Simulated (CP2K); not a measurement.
**HF/3-21G run of H3O+ (SMILES [OH3+])**

Aim: the energy change on altering one bond length of H3O+ at HF/3-21G, from 2 runs. 

The calculation is run with CP2K 2026.2.

5 further runs of the same task are left out: 1 that didn't finish, 4 set aside as unsound or not needed.

**1. The structure to begin with**

The species is H3O+ (4 atoms), meant as a singlet with charge +1. SMILES: `[OH3+]`. The coordinates come from a PBE0-D4/def2-TZVP relaxation.

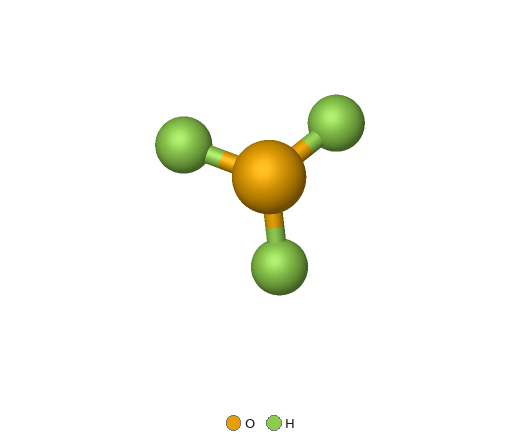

The structure, seen from a chosen angle (oxygen amber, hydrogen green).

**2. A single-point energy at HF/3-21G**

The input, gas.inp:

```
&GLOBAL
  PROJECT_NAME gas
  RUN_TYPE ENERGY
  PRINT_LEVEL MEDIUM
&END GLOBAL

&FORCE_EVAL
  METHOD Quickstep
  &DFT
    BASIS_SET_FILE_NAME ./3_21g.basis
    POTENTIAL_FILE_NAME POTENTIAL
    CHARGE 1
    MULTIPLICITY 1
    &QS
      METHOD GAPW
      EPS_DEFAULT 1.0E-10
    &END QS
    &MGRID
      CUTOFF 280
      REL_CUTOFF 50
      NGRIDS 4
    &END MGRID
    &POISSON
      PERIODIC NONE
      POISSON_SOLVER MULTIPOLE
    &END POISSON
    &SCF
      SCF_GUESS ATOMIC
      EPS_SCF 1.0E-06
      MAX_SCF 50
      &OT ON
        MINIMIZER DIIS
        PRECONDITIONER FULL_ALL
      &END OT
      &OUTER_SCF
        EPS_SCF 1.0E-06
        MAX_SCF 10
      &END OUTER_SCF
    &END SCF
    &XC
      &XC_FUNCTIONAL NONE
      &END XC_FUNCTIONAL
      &HF
        FRACTION 1
        &SCREENING
          EPS_SCHWARZ 1.0E-10
          SCREEN_ON_INITIAL_P F
        &END SCREENING
        &INTERACTION_POTENTIAL
          POTENTIAL_TYPE COULOMB
        &END INTERACTION_POTENTIAL
        &MEMORY
          MAX_MEMORY 1050
        &END MEMORY
      &END HF
    &END XC
    &PRINT
      &MOMENTS
        PERIODIC F
        REFERENCE COM
        MAX_MOMENT 1
      &END MOMENTS
      &MO_CUBES
        NLUMO 1
        NHOMO -1
        WRITE_CUBE F
      &END MO_CUBES
      &LOWDIN ON
      &END LOWDIN
      &HIRSHFELD OFF
      &END HIRSHFELD
    &END PRINT
  &END DFT
  &SUBSYS
    &CELL
      ABC [angstrom] 7.6 8.4 8.6
      PERIODIC NONE
    &END CELL
    &COORD
      O      4.076885     3.930805     4.228420
      H      4.113975     4.905945     4.296320
      H      3.486025     3.619215     3.513800
      H      3.902775     3.494055     5.086200
    &END COORD
    &KIND O
      BASIS_SET 3-21G
      POTENTIAL ALL
      LEBEDEV_GRID 194
      RADIAL_GRID 100
    &END KIND
    &KIND H
      BASIS_SET 3-21G
      POTENTIAL ALL
      LEBEDEV_GRID 194
      RADIAL_GRID 100
    &END KIND
  &END SUBSYS
&END FORCE_EVAL
```

Started as:

```
OMP_NUM_THREADS=1 cp2k.psmp gas.inp > gas.out
```

The program printed:

```text
CP2K| version string:                                       CP2K version 2026.2
 CP2K| Input file name                                                   gas.inp

 GLOBAL| Basis set file name                                       ./3_21g.basis
 GLOBAL| Potential file name                                           POTENTIAL
 GLOBAL| Coordinate file name                                      __STD_INPUT__
 GLOBAL| Method name                                                        CP2K
 GLOBAL| Project name                                                        gas
 GLOBAL| Run type                                                         ENERGY
 GLOBAL| FFT library                                                       FFTW3
 GLOBAL| Diagonalization library                                       ScaLAPACK
 GLOBAL| Global print level                                               MEDIUM
 GLOBAL| Total number of message passing processes                             1
 GLOBAL| Number of threads for this process                                    1
 GLOBAL| CPU model name                                                  UNKNOWN

 CELL| Volume [angstrom^3]:                                           549.024000
 CELL| Vector a [angstrom]:       7.600     0.000     0.000   |a| =     7.600000
 CELL| Vector b [angstrom]:       0.000     8.400     0.000   |b| =     8.400000
 CELL| Vector c [angstrom]:       0.000     0.000     8.600   |c| =     8.600000
 CELL| Angle (b,c), alpha [degree]:                                    90.000000
 CELL| Angle (a,c), beta  [degree]:                                    90.000000
 CELL| Angle (a,b), gamma [degree]:                                    90.000000
 CELL| Numerically orthorhombic:                                             YES
 CELL| Periodicity                                                          NONE

 GENERATE|  Preliminary Number of Bonds generated:                             0
 GENERATE|  Achieved consistency in connectivity generation.

 PW_GRID| Information for grid number                                          1
 PW_GRID| Cutoff [a.u.]                                                     43.0
 PW_GRID| spherical cutoff:                                                   NO
 PW_GRID|   Bounds   1              0      49                Points:          50
 PW_GRID|   Bounds   2              0      49                Points:          50
 PW_GRID|   Bounds   3              0      49                Points:          50
 PW_GRID| Volume element (a.u.^3)  0.2964E-01     Volume (a.u.^3)      3704.9976
 PW_GRID| Grid span                                                    HALFSPACE

 DFT| Spin restricted Kohn-Sham (RKS) calculation                            RKS
 DFT| Multiplicity                                                             1
 DFT| Number of spin states                                                    1
 DFT| Charge                                                                   1
 DFT| Self-interaction correction (SIC)                                       NO
 DFT| Cutoffs: density                                              1.000000E-10
 DFT|          gradient                                             1.000000E-10
 DFT|          tau                                                  1.000000E-10
 DFT|          cutoff_smoothing_range                               0.000000E+00
 DFT| XC density smoothing                                                  NONE
 DFT| XC derivatives                                                          PW

 FUNCTIONAL| NO EXCHANGE-CORRELATION FUNCTIONAL USED.

[... 182 lines left out ...]
  Step     Update method      Time    Convergence         Total energy    Change
[... 1 line left out ...]
  Decoupling Energy:                                               0.0984958468
[... 2 lines left out ...]
  Decoupling Energy:                                               0.0961040428
[... 1 line left out ...]
  Decoupling Energy:                                               0.0959867428
[... 1 line left out ...]
  Decoupling Energy:                                               0.0959084497
[... 1 line left out ...]
  Decoupling Energy:                                               0.0958638730
[... 1 line left out ...]
  Decoupling Energy:                                               0.0958766817
[... 1 line left out ...]
  Decoupling Energy:                                               0.0958765506
     7 OT DIIS     0.15E+00    0.1     0.00069287       -75.8852122840 -4.47E-05
  Decoupling Energy:                                               0.0958798034
     8 OT DIIS     0.15E+00    0.1     0.00020064       -75.8852189500 -6.67E-06
  Decoupling Energy:                                               0.0958798560
     9 OT DIIS     0.15E+00    0.1     0.00007199       -75.8852194125 -4.63E-07
  Decoupling Energy:                                               0.0958797160
    10 OT DIIS     0.15E+00    0.1     0.00001297       -75.8852194824 -6.98E-08
  Decoupling Energy:                                               0.0958797241
    11 OT DIIS     0.15E+00    0.1     0.00000733       -75.8852194841 -1.74E-09
  Decoupling Energy:                                               0.0958797175
    12 OT DIIS     0.15E+00    0.1     0.00000153       -75.8852194849 -8.39E-10
  Decoupling Energy:                                               0.0958797190
    13 OT DIIS     0.15E+00    0.1     0.00000058       -75.8852194850 -3.15E-11

  *** SCF run converged in    13 steps ***

  Electronic density on regular grids:         -7.7673540958        2.2326459042
  Core density on regular grids:                2.9999999998       -8.0000000002
  Hard and soft densities (Lebedev):           -9.1506593517       -6.9179995933
  Total Rho_soft + Rho1_hard - Rho1_soft      -10.0000138542
  Total charge density (r-space):              -7.0000138543
  Total Rho_soft + Rho0_soft (g-space):         0.9999861276

  Overlap energy of the core charge distribution:               0.00000008234522
  Self energy of the core charge distribution:                -77.14154210447671
  Core Hamiltonian energy:                                     -4.93021898358269
  Hartree energy:                                              22.17938273424400
  Exchange-correlation energy:                                  0.00000000000000
  Hartree-Fock Exchange energy:                                -8.97745602008382

  GAPW| Exc from hard and soft atomic rho1:                     0.00000000000000
  GAPW| local Eh = 1 center integrals:                         -7.01538519342246

  Total energy:                                               -75.88521948497646

  outer SCF iter =    1 RMS gradient =   0.58E-06 energy =        -75.8852194850
  outer SCF loop converged in   1 iterations or   13 steps

 !-----------------------------------------------------------------------------!
                     Mulliken Population Analysis

 #  Atom  Element  Kind  Atomic population                           Net charge
       1     O        1          8.666186                             -0.666186
       2     H        2          0.444607                              0.555393
       3     H        2          0.444604                              0.555396
       4     H        2          0.444603                              0.555397
 # Total charge                             10.000000                  1.000000

 !-----------------------------------------------------------------------------!

 LOWDIN POPULATION ANALYSIS

 #  Atom  Element  Kind  Atomic population                           Net charge
       1     O        1          8.168451                             -0.168451
       2     H        2          0.610515                              0.389485
       3     H        2          0.610510                              0.389490
       4     H        2          0.610524                              0.389476
 # Total charge                             10.000000                  1.000000

 ELECTRIC/MAGNETIC MOMENTS
  Reference Point [Bohr]              7.63131597      7.45085365      8.01168850
  Charges
    Electronic=    -10.00000000    Core=    11.00000000    Total=     1.00000000
  Dipoles are based on the traditional operator.
  Dipole moment [Debye]
    X= -0.1918923E+01 Y=  0.5980202E+00 Z=  0.5561657E+00  Total=      2.0854772

  Eigenvalues of the occupied subspace spin            1
 ---------------------------------------------
     -20.91231262     -1.79903426     -1.13077085     -1.13070745
      -0.94515678
 Fermi Energy [eV] :  -25.719024

  Using OT eigensolver for additional unoccupied orbitals spin            1
  Lowest Eigenvalues of the unoccupied subspace spin            1
 -----------------------------------------------------
 OT| Eigensolver reached convergence in 41 iterations
      -0.08690617

 HOMO - LUMO gap [eV] :   23.354187

 ENERGY| Total FORCE_EVAL ( QS ) energy [hartree]            -75.885219484976460

 MEMORY| Estimated peak process memory [MiB]                                 370

 -------------------------------------------------------------------------------
 ----                             MULTIGRID INFO                            ----
 -------------------------------------------------------------------------------
 count for grid        1:            562          cutoff [a.u.]          140.00
 count for grid        2:             97          cutoff [a.u.]           46.67
 count for grid        3:             37          cutoff [a.u.]           15.56
 count for grid        4:              4          cutoff [a.u.]            5.19
 total gridlevel count  :            700

 -------------------------------------------------------------------------------
 -                                                                             -
 -                                T I M I N G                                  -
 -                                                                             -
 -------------------------------------------------------------------------------
 SUBROUTINE                       CALLS  ASD         SELF TIME        TOTAL TIME
                                MAXIMUM       AVERAGE  MAXIMUM  AVERAGE  MAXIMUM
 CP2K                                 1  1.0    0.007    0.007    2.297    2.297
 qs_energies                          1  2.0    0.000    0.000    2.108    2.108
 scf_env_do_scf                       1  3.0    0.000    0.000    1.827    1.827
 scf_env_do_scf_inner_loop           13  4.0    0.001    0.001    1.635    1.635
 fft_wrap_pw1pw2                    149  9.3    0.002    0.002    1.343    1.343
 fft_wrap_pw1pw2_140                 68 10.1    0.016    0.016    1.251    1.251
 qs_ks_update_qs_env                 14  5.0    0.000    0.000    1.163    1.163
 rebuild_ks_matrix                   13  6.0    0.000    0.000    1.162    1.162
 qs_ks_build_kohn_sham_matrix        13  7.0    0.002    0.002    1.162    1.162
 fft3d_s                            150 11.2    0.907    0.907    0.915    0.915
 qs_rho_update_rho_low               14  5.0    0.000    0.000    0.628    0.628
 calculate_rho_elec                  14  6.0    0.029    0.029    0.627    0.627
 density_rs2pw                       14  7.0    0.000    0.000    0.579    0.579
 sum_up_and_integrate                13  8.0    0.000    0.000    0.333    0.333
 integrate_v_rspace                  13  9.0    0.000    0.000    0.333    0.333
 -------------------------------------------------------------------------------

 -------------------------------------------------------------------------------
```

It took 2.5 s on 1 thread of Arm Neoverse V1, shared host; peak memory 0.36 GiB.

(Part 1 of 2 ends here.)
